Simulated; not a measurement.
**AlH3N2S (SMILES [NH2][Al]1[NH][S]1): density, localisation and related maps**

```tsv
atom	x (Å)	y (Å)	z (Å)
Al	-1.4161	-0.0174	0.0116
N	-1.4493	-1.7304	-0.4176
N	-1.5086	1.2375	1.3246
S	-1.3371	2.0678	-0.4465
H	-1.4814	-2.0893	-1.3737
H	-1.4950	-2.4988	0.2547
H	-0.6387	1.4923	1.8221
```

Geometry: PBE-D3(BJ)/def2-SVP.

Method: isolated molecule in a Gaussian basis; Kohn-Sham density functional theory, functional PBE0.

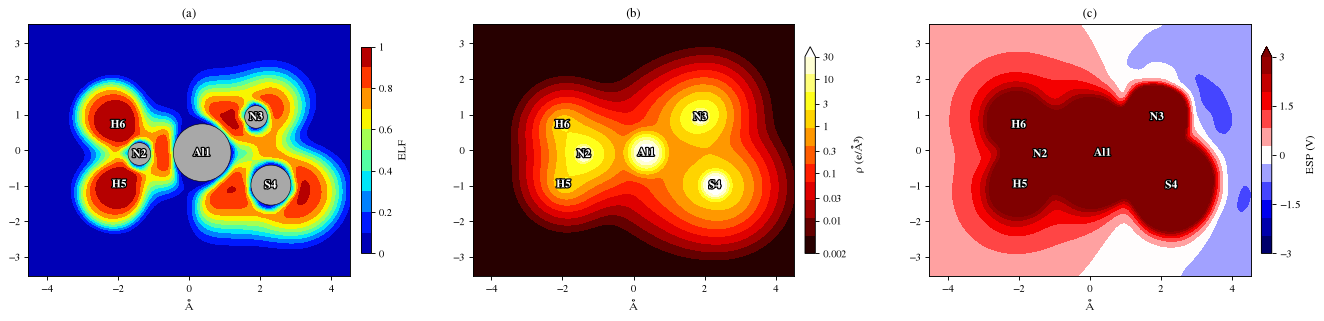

Figure 1. (a) electron localisation function; (b) electron density; (c) molecular electrostatic potential on the plane of atoms N2, Al1 and S4. Grey discs cover the atomic cores in the ELF map.

Q: What does the map show?

A:
- Atoms in the plane: Al, N, S and H.
- Al–N (1.77 Å): ρ at the midpoint is about 0.88 e/Å³; the ELF peaks at about 0.90 in the valence shell of N, 0.6 Å from its nucleus, and is about 0.65 at the midpoint.
- S–N (1.96 Å): the density is about 0.87 e/Å³ at the midpoint; the ELF peaks at about 0.75 between the atoms; a shared electron pair.
- Al–S (2.14 Å): ρ at the midpoint is about 0.66 e/Å³; the ELF peaks at about 0.75 in the valence shell of S, 0.9 Å from its nucleus, and is about 0.70 at the midpoint.
- N–H (1.02 Å): ρ at the midpoint is about 2.8 e/Å³; the ELF climbs to about 1 towards the hydrogen, as it does in any bond to H (a covalent bond by its length).
- Al–N (1.82 Å): the density is about 0.79 e/Å³ at the midpoint; the ELF peaks at about 0.90 in the valence shell of N, 0.6 Å from its nucleus, and is about 0.60 at the midpoint.
- The ELF also peaks beside S4, away from the bonds: lone-pair regions.
- In this plane, outside the dense part of the molecule, the potential is most negative (−1.0 V) near N3.

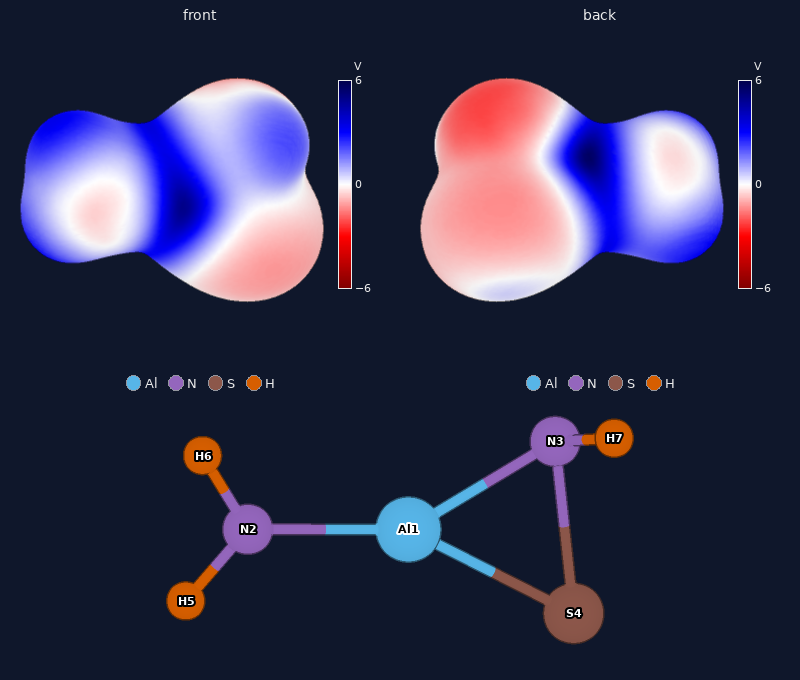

Figure 2. The electrostatic potential painted on the density surface at 0.004 e/bohr³, seen from the front and from behind; red is negative and blue positive. The bare structure is drawn below in the same view.

Q: Where is the surface potential most negative and most positive?

A: The most negative region (about −2.1 V) lies over N3, the most positive (about +5.0 V) over Al1. N3 is a likely acceptor of a hydrogen bond.

Q: How polar is the molecule by this calculation?

A: Its dipole moment is 4.36 D.

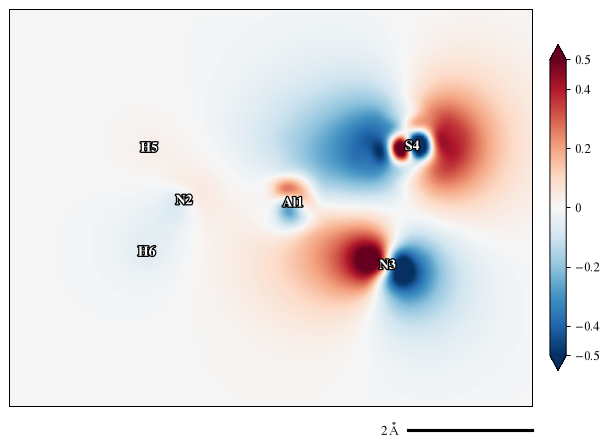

Figure 3. The HOMO−1 on the plane of atoms N3, Al1 and S4 (values in Å⁻³ᐟ²; the overall sign is arbitrary).

Q: Where does this orbital lie, and at what energy?

A: It lies mainly on S4 (about 60 %), N3 (about 20 %) and Al1 (about 15 %). Its energy is −7.44 eV.

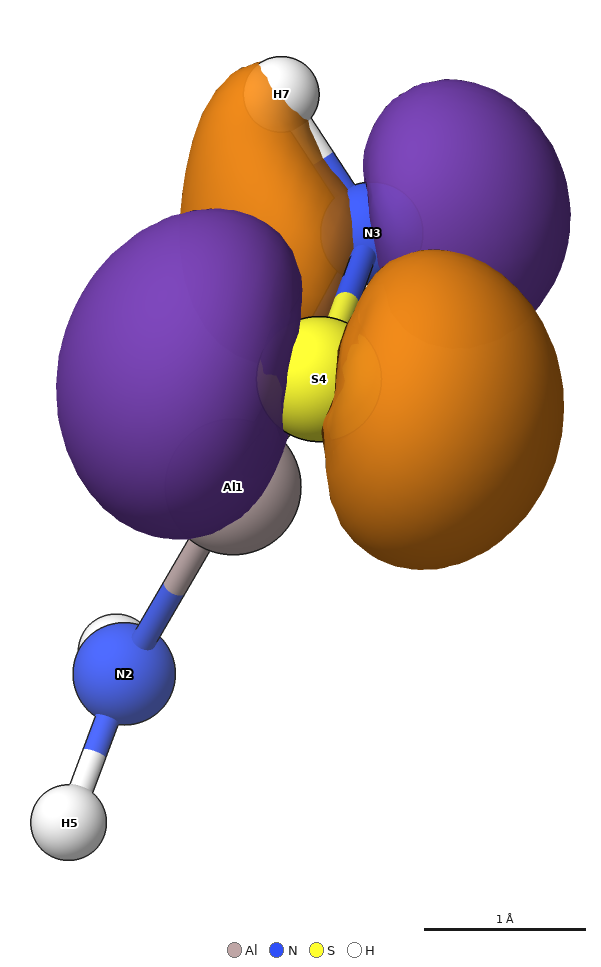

Figure 4. The HOMO at ±0.15 Å⁻³ᐟ² (orange and purple are the two phases), seen at an oblique angle.

Q: What is the character of this orbital?

A: By Hirshfeld shares it lies mainly on S4 (about 55 %) and N3 (about 30 %); π-antibonding (π*) across S4–N3. Its energy is −6.08 eV.

Run time: the run behind this (7 atoms in its input) took 3.9 s of wall time on 2 threads of Arm Neoverse V2. Command: `dft run input.yaml --threads 2 --pin off --max-ram 4350MiB --events-out events.jsonl --progress --plain --runs-dir runs`. The host was shared, so the time is rough. The program was a development build.
